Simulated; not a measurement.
# Run report: TiC$_{3}$, single-point calculation

The run: single-point calculation of TiC$_{3}$ (4 atoms in the cell). Method and program: DFT PBE, scalar-relativistic, plane waves, PAW, no spin polarisation.

The structure was built on a prototype by a generator; it need not be a known phase. It belongs to a series of runs on one base structure; here: TiAl3 (D0_22) type (I4/mmm, No. 139). Figures and captions count atoms from 1; the log counts them from 0 in places.

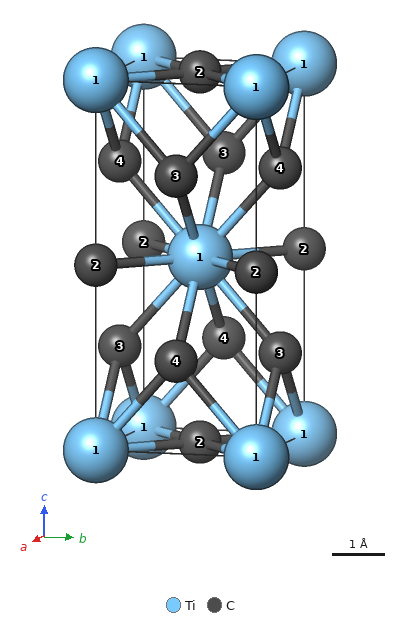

**Figure 1.** The input geometry (ball-and-stick view of the cell 2 times as large as that of the calculation, set on its symmetry axes, seen slightly off an axis; atoms are numbered from 1 in the order of the input).

## Input file
```yaml
crystal:
  lattice:
    - [-1.611556395, 1.611556395, 3.5998402589]
    - [1.611556395, -1.611556395, 3.5998402589]
    - [1.611556395, 1.611556395, -3.5998402589]
  atoms:
    - { symbol: Ti, position: [0.0, 0.0, 0.0] }
    - { symbol: C, position: [0.5, 0.5, 0.0] }
    - { symbol: C, position: [0.25, 0.75, 0.5] }
    - { symbol: C, position: [0.75, 0.25, 0.5] }
basis:
  ecutwfc: 420
kpoints:
  mp_grid: { grid: [8, 8, 8] }
hamiltonian:
  xc: pbe
scf:
  occupations: { method: gaussian, width: 0.1 }
  lower_state_search: "off"
output:
  forces: true
  stress: true
  eigenvalues: true
```

Launched with:
```bash
dft run input.yaml --threads 1 --pin off --max-ram 2560MiB --backend cpu --events-out ev --progress --plain --runs-dir out
```

## Log
```
Engine: dft, x86_64-unknown-linux-gnu
Pseudopotentials: kind: paw
Pseudopotential: Ti, paw, valence charge 12, recommended cutoff 420 eV (normal), Ti.paw
Pseudopotential: C, paw, valence charge 4, recommended cutoff 420 eV (normal), C.paw
Functional definition: PBE
  parameter kappa = 0.804
  parameter beta = 0.06672455060314922
  exchange = pbe_x(kappa = kappa, mu = beta*pi^2/3)
  correlation = pbe_c(beta = beta)
Crystal: 4 atoms, lattice volume = 37.397 Å³
Basis set: ecut = 420 eV, 705 PW (Γ), exchange–correlation on 60×60×60 points (8 copies of the dense FFT grid, shifted against one another)
Bands: 16, of which v1, the nominal top of the filled ones, is band 12 counted from 1 (11 counted from 0)
Symmetry: 16 space group operations
Space group: I4/mmm (ITA 139), of the structure as read, at distance tolerance 3.3e-5 Å
k-points: 59 of 512
Non-local potential: Ti, projectors of the file, l = 0: 3, l = 1: 2, l = 2: 3, l = 3: 1
Non-local potential: C, projectors of the file, l = 0: 2, l = 1: 2, l = 2: 1
PAW form: soft (Blöchl's): semilocal exchange-correlation on the pseudo side does not see the compensation charge
PAW one-centre angular grid: Ti, 590 points (default); XC on 64 Gauss nodes
PAW one-centre angular grid: C, 110 points (default); XC on 64 Gauss nodes
Initial density: superposition of atomic densities (neutral atoms: chi_scale 0, normalization atom), corrected by the library's trained network
Initial wavefunctions: pseudopotential atomic-orbital guess
Functional: x = pbe(κ = 0.804, μ = 0.2195149727645171), c = pbe(β = 0.06672455060314922)
SCF iter   1: F=—  HF=-3244.671967 eV  |F-HF|=—  |Δ(HF+E_count)|=         —  Δρ=8.96e-3  dr2=2.46e-2  ethr=1.77e-3  ⟨swp⟩=4.6  Hψ=3901  notcnv=0
preconditioner: auto → Kerker (q_TF=auto, 2.534 Å⁻¹)  [metal: Δε(μ)=0.014 eV  Ē_g=7.460 eV  σ=0.100 eV  W_gap=0.08  n_scr=10 (ndim 8)  ℏωp=24.3 eV  f_vac=0.000  D(μ)=2.50/eV (n_scr^D=30)]
SCF iter   2: F=—  HF=-3244.669297 eV  |F-HF|=—  |Δ(HF+E_count)|=   2.67e-3  Δρ=4.65e-3  dr2=5.37e-3  ethr=1.02e-4  ⟨swp⟩=1.0  Hψ=1416  notcnv=0
SCF iter   3: F=—  HF=-3244.668814 eV  |F-HF|=—  |Δ(HF+E_count)|=   4.82e-4  Δρ=8.49e-4  dr2=2.06e-4  ethr=2.24e-5  ⟨swp⟩=2.2  Hψ=1290  notcnv=0
SCF iter   4: F=—  HF=-3244.668809 eV  |F-HF|=—  |Δ(HF+E_count)|=   5.41e-6  Δρ=2.04e-4  dr2=8.97e-6  ethr=8.59e-7  ⟨swp⟩=2.0  Hψ=1125  notcnv=0
SCF iter   5: F=—  HF=-3244.668811 eV  |F-HF|=—  |Δ(HF+E_count)|=   2.20e-6  Δρ=3.63e-5  dr2=3.97e-7  ethr=3.74e-8  ⟨swp⟩=2.7  Hψ=1475  notcnv=0
SCF iter   6: F=-3244.668811 eV  HF=-3244.668811 eV  |F-HF|=1.14e-9  |Δ(HF+E_count)|=   8.43e-8  Δρ=5.43e-6  dr2=8.20e-9  ethr=4.17e-10  ⟨swp⟩=4.7  Hψ=3441  notcnv=0
SCF 1 converged in 6 iterations: F = -3244.668811 eV  dr2 = 8.20e-9
  greatest PAW one-centre occupation: 0.999 electrons in one spin orbital (limit 2), on the Ti atom at site 0 (counted from 0), in its partial waves of l = 0
```

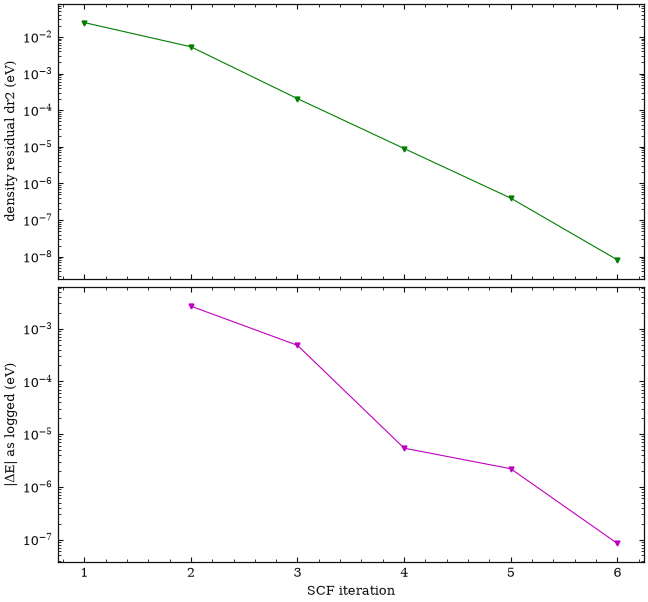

**Figure 2.** Convergence of the self-consistent field: density residual dr2 and size of the energy change against the SCF iteration. The residual falls at every step.

```
SCF converged after 6 iterations
Free energy (F): -3244.668811 eV
Harris-Foulkes:  -3244.668811 eV  (|F-HF|=1.14e-9)
Internal energy: -3244.656462 eV  (E = F + TS)
E sigma→0 (E₀):  -3244.662637 eV
Entropy (-TS):   -0.012349 eV (-3.087 meV/atom)
Fermi energy:    11.949422 eV
--- Per-component energies (eV) ---
  E_band       = -118.783733
  E_kinetic    = 508.387316
  E_local      = -984.565458  (includes V_loc(G=0)·N_el)
  E_nonlocal   = 89.096797
  E_hartree    = 372.341007
  E_xc         = -236.218075
  E_vxc        = -293.508177  (∫ρ·V_xc dr)
  E_paw        = -1339.233475  (= ΣΔE_a)
  E_vpaw       = -182.875889  (= ΣTr[D̂ρ^β])
  E_aug_tail   = 0.000119  (compensation charges beyond the density's cutoff)
  E_ewald      = -1654.464693
  E_smearing   = -0.012349  (= −TS)
  E_closure    = -0.000000  (closes the sum)
  Σ components = -3244.668811   (vs F -3244.668811, Δ=0.00e0)
--- Forces (eV/Å), atoms counted from 1 ---
  atom   1  Ti     0.00000000     0.00000000    -0.00000000
  atom   2  C      0.00000000     0.00000000     0.00000000
  atom   3  C     -0.00000000    -0.00000000     0.00000000
  atom   4  C      0.00000000    -0.00000000    -0.00000000
  max |Σ_I F_I| component: 1.39e-16 eV/Å
--- Stress (GPa, compression-positive) ---
      -30.877735      -0.000000      -0.000000
       -0.000000     -30.877735      -0.000000
       -0.000000      -0.000000      -2.411166
  P = ⅓ Tr σ = -21.3889 GPa (-213.889 kbar)
--- Band table (eV; the first three rows and the last of 59) ---
  k-point 0: bands = ["-45.1632", "-21.3879", "-21.3660", "-21.3660", "-3.2166", "4.0673", "6.8467", "6.9049", "8.1610", "8.1610", "9.0189", "11.3821", "11.3821", "13.3721", "14.7800", "15.2769"]
  k-point 1: bands = ["-45.1593", "-21.3899", "-21.3863", "-21.3839", "-2.8224", "4.2335", "5.1921", "6.5318", "8.3956", "8.4847", "9.6564", "10.2802", "12.3801", "14.1255", "14.3980", "14.8932"]
  k-point 2: bands = ["-45.1498", "-21.4438", "-21.4352", "-21.3746", "-1.7132", "3.5939", "4.1636", "6.0564", "7.6571", "8.3394", "8.7840", "12.1968", "13.0476", "13.8818", "13.9689", "14.7564"]
  k-point 58: bands = ["-45.1620", "-21.4219", "-21.3701", "-21.3701", "-1.4101", "-0.0316", "5.7174", "8.2015", "8.2015", "10.5925", "12.8363", "12.8363", "13.2581", "13.3387", "13.4442", "13.4604"]
```

## Results in brief

- outcome: converged
- space group (tolerance 0.01 Å): I4/mmm (139)
- electrons treated: 24
- free energy: −3244.6688 eV
- Fermi energy: 11.949 eV
- gap on the k-point mesh: none (metallic)
- pressure: −21.39 GPa
- largest force (length of the vector): under 0.001 eV/Å
- hardware: 1 thread of Intel Xeon (Granite Rapids), 176 GiB of memory available, shared host
- wall time: 1.7 s
- peak memory: 0.36 GiB
